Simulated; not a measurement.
# Geometry relaxation of GaH2OF

System: GaH2OF, SMILES [OH][GaH][F].
Method: MP2/aug-cc-pVDZ, RHF.

The geometry comes from this level: PBE0-D4/def2-TZVP. Figures and captions count atoms from 1; the log counts them from 0 in places.

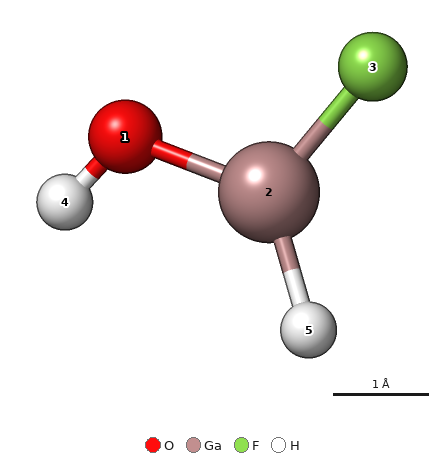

Fig. 1: The input geometry (ball-and-stick view, seen at an oblique angle; atoms are numbered from 1 in the order of the input). Sticks mark near contacts.

The input
```yaml
crystal:
  periodic: [false, false, false]
  atoms:
    - {symbol: O, position_ang: [-1.130400, -0.588700, -0.283800]}
    - {symbol: Ga, position_ang: [0.383700, 0.280500, 0.015600]}
    - {symbol: F, position_ang: [0.438300, 1.777800, -0.881200]}
    - {symbol: H, position_ang: [-1.210600, -1.420700, 0.187200]}
    - {symbol: H, position_ang: [1.569000, -0.122600, 0.920900]}
basis:
  gaussian: {orbitals: aug-cc-pVDZ}
correlation: {method: mp2}
relax: {f_tol: 0.002}
output: {orbitals: {seedname: orbitals}}
```

Machine: 1 thread of Arm Neoverse V1, 24 GiB of memory available, shared host.

Run as:
```bash
dft run job.yaml --threads 1 --pin off --max-ram 3480MiB --events-out events.jsonl --progress --plain --runs-dir runs
```

Log
```
The last accepted step is kept in runs//last_step.txt (removed where the run ends without a failure and the disk answers)
Functional definition: HF
  name "HF"
  exchange = exact_x
  correlation = 0
these checks for a lower state are left out or cut short: cluster_reference
1064 factors; integrals over basis functions are off by at most 2.5e-4 eV
mean field evaluation 1: about -57106.0926 eV, gradient 4.9e1 eV
mean field evaluation 2: about -57106.1253 eV, gradient 4.9e1 eV
mean field evaluation 4: about -57110.6781 eV, gradient 2.4e0 eV
mean field evaluation 8: about -57110.7061 eV, gradient 2.5e-1 eV
mean field -57110.70629987 eV, -2098.7797454932 hartree, gradient 9.3e-7 eV, S^2 0.000000; 0 other end points of the search recorded, 0 dependent functions left out
11 core orbitals not correlated: weight in the atoms' cores, before any rotation towards them, 1.000 or more for the frozen orbitals, at most 0.000 for the correlated occupied ones
reference -57110.70629987 eV, -2098.7797454932 hartree; 14, 14 occupied and 75, 75 virtual orbitals, 1064 factors
second order -13.87420652 eV of doubles, -0.00000000 eV of singles
the calculation of the forces begins
mean field evaluation 16: about -57110.6573 eV, gradient 5.2e-1 eV
relax step   1: F+E_penalty+E_count = -57124.58050639 eV  Δ(F+E_penalty+E_count) = +0.000e0 eV  max|allowed force component| = 5.453e-1 eV/Å  Δτ_max = 0.0000 Å  (50 SCF iters, accepted)
these checks for a lower state are left out or cut short: starts, cluster_reference, orbital_swaps, neighbouring_geometries, increment
1064 factors; integrals over basis functions are off by at most 2.6e-4 eV
mean field -57110.69712905 eV, -2098.7794084716 hartree, gradient 1.3e-6 eV, S^2 0.000000; 0 other end points of the search recorded, 0 dependent functions left out
11 core orbitals not correlated: weight in the atoms' cores, before any rotation towards them, 1.000 or more for the frozen orbitals, at most 0.000 for the correlated occupied ones
reference -57110.69712905 eV, -2098.7794084716 hartree; 14, 14 occupied and 75, 75 virtual orbitals, 1064 factors
second order -13.89434397 eV of doubles, -0.00000000 eV of singles
the calculation of the forces begins
relax step   2: F+E_penalty+E_count = -57124.59147302 eV  Δ(F+E_penalty+E_count) = -1.097e-2 eV  max|allowed force component| = 2.426e-1 eV/Å  Δτ_max = 0.0139 Å  (39 SCF iters, accepted)
these checks for a lower state are left out or cut short: starts, cluster_reference, orbital_swaps, neighbouring_geometries, increment
1064 factors; integrals over basis functions are off by at most 2.6e-4 eV
mean field evaluation 32: about -57110.6864 eV, gradient 2.5e-6 eV
mean field -57110.68642754 eV, -2098.7790151984 hartree, gradient 2.2e-6 eV, S^2 0.000000; 0 other end points of the search recorded, 0 dependent functions left out
11 core orbitals not correlated: weight in the atoms' cores, before any rotation towards them, 1.000 or more for the frozen orbitals, at most 0.000 for the correlated occupied ones
reference -57110.68642754 eV, -2098.7790151984 hartree; 14, 14 occupied and 75, 75 virtual orbitals, 1064 factors
second order -13.90743537 eV of doubles, -0.00000000 eV of singles
the calculation of the forces begins
relax step   3: F+E_penalty+E_count = -57124.59386290 eV  Δ(F+E_penalty+E_count) = -2.390e-3 eV  max|allowed force component| = 2.794e-2 eV/Å  Δτ_max = 0.0083 Å  (37 SCF iters, accepted)
these checks for a lower state are left out or cut short: starts, cluster_reference, orbital_swaps, neighbouring_geometries, increment
1064 factors; integrals over basis functions are off by at most 2.6e-4 eV
mean field -57110.68456530 eV, -2098.7789467624 hartree, gradient 5.3e-6 eV, S^2 0.000000; 0 other end points of the search recorded, 0 dependent functions left out
11 core orbitals not correlated: weight in the atoms' cores, before any rotation towards them, 1.000 or more for the frozen orbitals, at most 0.000 for the correlated occupied ones
reference -57110.68456530 eV, -2098.7789467624 hartree; 14, 14 occupied and 75, 75 virtual orbitals, 1064 factors
second order -13.90933607 eV of doubles, -0.00000000 eV of singles
the calculation of the forces begins
relax step   4: F+E_penalty+E_count = -57124.59390137 eV  Δ(F+E_penalty+E_count) = -3.847e-5 eV  max|allowed force component| = 2.205e-2 eV/Å  Δτ_max = 0.0035 Å  (34 SCF iters, accepted)
these checks for a lower state are left out or cut short: starts, cluster_reference, orbital_swaps, neighbouring_geometries, increment
1064 factors; integrals over basis functions are off by at most 2.6e-4 eV
mean field -57110.68392990 eV, -2098.7789234119 hartree, gradient 3.5e-6 eV, S^2 0.000000; 0 other end points of the search recorded, 0 dependent functions left out
11 core orbitals not correlated: weight in the atoms' cores, before any rotation towards them, 1.000 or more for the frozen orbitals, at most 0.000 for the correlated occupied ones
reference -57110.68392990 eV, -2098.7789234119 hartree; 14, 14 occupied and 75, 75 virtual orbitals, 1064 factors
second order -13.91000353 eV of doubles, -0.00000000 eV of singles
the calculation of the forces begins
relax step   5: F+E_penalty+E_count = -57124.59393343 eV  Δ(F+E_penalty+E_count) = -3.206e-5 eV  max|allowed force component| = 1.012e-2 eV/Å  Δτ_max = 0.0033 Å  (33 SCF iters, accepted)
these checks for a lower state are left out or cut short: starts, cluster_reference, orbital_swaps, neighbouring_geometries, increment
1064 factors; integrals over basis functions are off by at most 2.6e-4 eV
mean field -57110.68405305 eV, -2098.7789279375 hartree, gradient 2.0e-6 eV, S^2 0.000000; 0 other end points of the search recorded, 0 dependent functions left out
11 core orbitals not correlated: weight in the atoms' cores, before any rotation towards them, 1.000 or more for the frozen orbitals, at most 0.000 for the correlated occupied ones
reference -57110.68405305 eV, -2098.7789279375 hartree; 14, 14 occupied and 75, 75 virtual orbitals, 1064 factors
second order -13.90988735 eV of doubles, -0.00000000 eV of singles
the calculation of the forces begins
relax step   6: F+E_penalty+E_count = -57124.59394039 eV  Δ(F+E_penalty+E_count) = -6.961e-6 eV  max|allowed force component| = 1.191e-3 eV/Å  Δτ_max = 0.0005 Å  (32 SCF iters, accepted)
these checks for a lower state are left out or cut short: cluster_reference
1064 factors; integrals over basis functions are off by at most 2.6e-4 eV
mean field evaluation 64: about -57105.9942 eV, gradient 4.9e1 eV
```

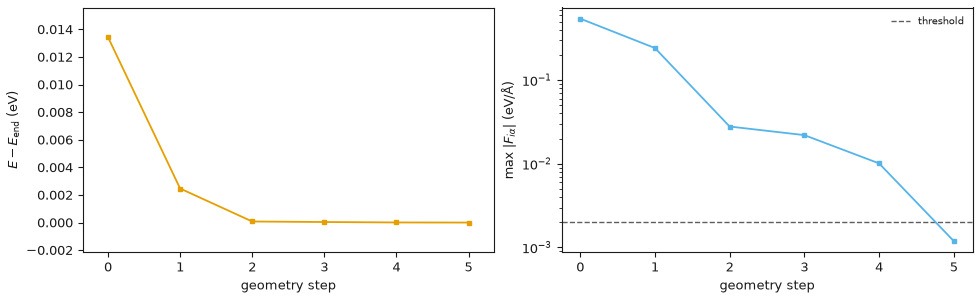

Fig. 2: Progress of the relaxation, step by step (the first geometry is step 0 here and step 1 in the log).

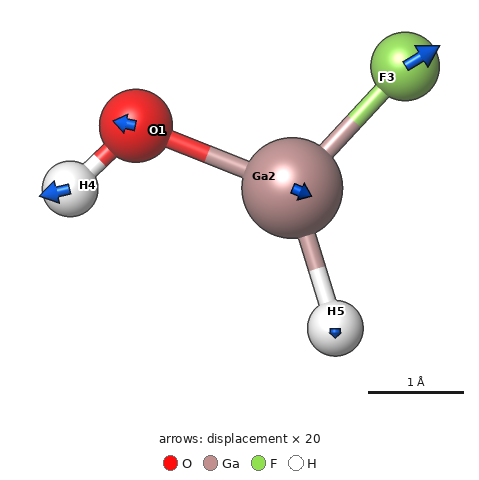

Fig. 3: The starting structure with the displacements as blue arrows, magnified 20 times (ball-and-stick view, seen at a tilt). The two geometries are laid on each other by the best rigid fit. F3 moves most after the best rigid fit: 0.022 Å. By element the largest moves are F 0.022 Å, H 0.017 Å, O 0.013 Å, Ga 0.012 Å. Among the contacts that change: O1–Ga2 1.771 → 1.796 Å, Ga2–F3 1.746 → 1.763 Å, O1–H4 0.959 → 0.967 Å. The energy falls by 0.013 eV in 5 geometry steps. The largest force component goes from 0.55 to 0.0012 eV/Å. (Atoms are counted from 1 in the order of the input.)

```
mean field -57110.68405305 eV, -2098.7789279375 hartree, gradient 2.0e-6 eV, S^2 0.000000; 1 other end points of the search recorded, 0 dependent functions left out
11 core orbitals not correlated: weight in the atoms' cores, before any rotation towards them, 1.000 or more for the frozen orbitals, at most 0.000 for the correlated occupied ones
reference -57110.68405305 eV, -2098.7789279375 hartree; 14, 14 occupied and 75, 75 virtual orbitals, 1064 factors
second order -13.90988735 eV of doubles, -0.00000000 eV of singles
the calculation of the forces begins
Total energy: -57124.59394039 eV, -2099.2901068690 hartree
Atom 0 at    -1.140655    -0.596526    -0.284487 Å, force     0.000550     0.000529    -0.000063 eV/Å
Atom 1 at     0.393666     0.286050     0.017725 Å, force    -0.001191    -0.000319    -0.000444 eV/Å
Atom 2 at     0.444392     1.797088    -0.889828 Å, force    -0.000309     0.000686    -0.000590 eV/Å
Atom 3 at    -1.219711    -1.434978     0.190877 Å, force     0.000214    -0.000074     0.000193 eV/Å
Atom 4 at     1.572308    -0.125335     0.924413 Å, force     0.000737    -0.000822     0.000904 eV/Å
Dipole moment:     0.222097    -0.522331     0.446249 e Å
Checks for a lower state left out: cluster_reference
```

Trajectory as extended XYZ (Å, eV, eV/Å), 6 frames, from step=1 to step=6
```
5
Properties=species:S:1:pos:R:3:forces:R:3 step=1 energy=-57124.58051
O    -1.1304   -0.5887   -0.2838   -0.4546  -0.0021  -0.2501
Ga    0.3837    0.2805    0.0156    0.5453  -0.0635   0.3411
F     0.4383    1.7778   -0.8812    0.0141   0.4237  -0.2546
H    -1.2106   -1.4207    0.1872   -0.0807  -0.3458   0.1695
H     1.5690   -0.1226    0.9209   -0.0242  -0.0122  -0.0058
5
Properties=species:S:1:pos:R:3:forces:R:3 step=2 energy=-57124.59147
O    -1.1346   -0.5938   -0.2829   -0.2208  -0.0596  -0.0851
Ga    0.3895    0.2849    0.0162    0.2426  -0.0473   0.1631
F     0.4431    1.7899   -0.8861    0.0006   0.1860  -0.1148
H    -1.2191   -1.4314    0.1890   -0.0120  -0.0761   0.0405
H     1.5710   -0.1233    0.9224   -0.0103  -0.0030  -0.0037
5
Properties=species:S:1:pos:R:3:forces:R:3 step=3 energy=-57124.59386
O    -1.1385   -0.5971   -0.2829   -0.0279   0.0076  -0.0206
Ga    0.3943    0.2864    0.0176    0.0180  -0.0108   0.0183
F     0.4443    1.7971   -0.8898   -0.0024   0.0070  -0.0061
H    -1.2237   -1.4362    0.1894    0.0138  -0.0049   0.0106
H     1.5736   -0.1240    0.9244   -0.0015   0.0011  -0.0022
5
Properties=species:S:1:pos:R:3:forces:R:3 step=4 energy=-57124.59390
O    -1.1409   -0.5962   -0.2854   -0.0049   0.0035  -0.0028
Ga    0.3931    0.2848    0.0191    0.0220   0.0105  -0.0001
F     0.4439    1.7954   -0.8892   -0.0003   0.0043  -0.0012
H    -1.2210   -1.4342    0.1900   -0.0045  -0.0155   0.0069
H     1.5749   -0.1234    0.9243   -0.0124  -0.0028  -0.0028
5
Properties=species:S:1:pos:R:3:forces:R:3 step=5 energy=-57124.59393
O    -1.1406   -0.5963   -0.2843   -0.0014  -0.0037   0.0011
Ga    0.3938    0.2858    0.0180   -0.0087   0.0064  -0.0089
F     0.4444    1.7968   -0.8898   -0.0001  -0.0002   0.0002
H    -1.2197   -1.4351    0.1906    0.0001   0.0021  -0.0009
H     1.5721   -0.1250    0.9241    0.0101  -0.0046   0.0084
5
Properties=species:S:1:pos:R:3:forces:R:3 step=6 energy=-57124.59394
O    -1.1407   -0.5965   -0.2845    0.0006   0.0005  -0.0001
Ga    0.3937    0.2861    0.0177   -0.0012  -0.0003  -0.0004
F     0.4444    1.7971   -0.8898   -0.0003   0.0007  -0.0006
H    -1.2197   -1.4350    0.1909    0.0002  -0.0001   0.0002
H     1.5723   -0.1253    0.9244    0.0007  -0.0008   0.0009
```

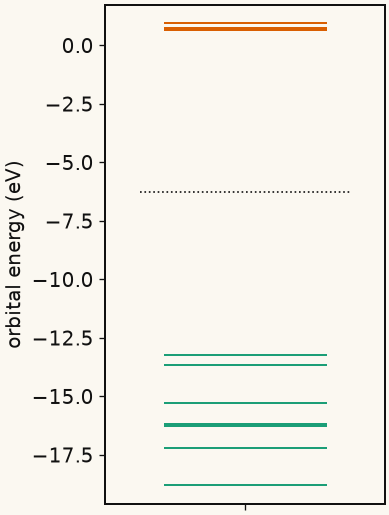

Fig. 4: Orbital energies near the frontier (SCF reference); the dotted line parts filled from empty levels, and levels within 0.02 eV of each other stand side by side. Highest filled −13.23 eV, lowest empty 0.66 eV, 13.89 eV apart.

Summary

| quantity | value |
| --- | --- |
| outcome | converged |
| total energy | −2099.290107 hartree |
| SCF energy | −2098.778928 hartree |
| MP2 energy | −2099.290107 hartree |
| correlation energy | −0.511179 hartree |
| basis functions | 100 |
| largest force | 0.001 eV/Å |
| SCF solution under orbital rotations | stable |
| HOMO of the SCF reference | −13.23 eV |
| LUMO of the SCF reference | 0.66 eV |
| wall time | 38 s |
| peak memory | 0.24 GiB |
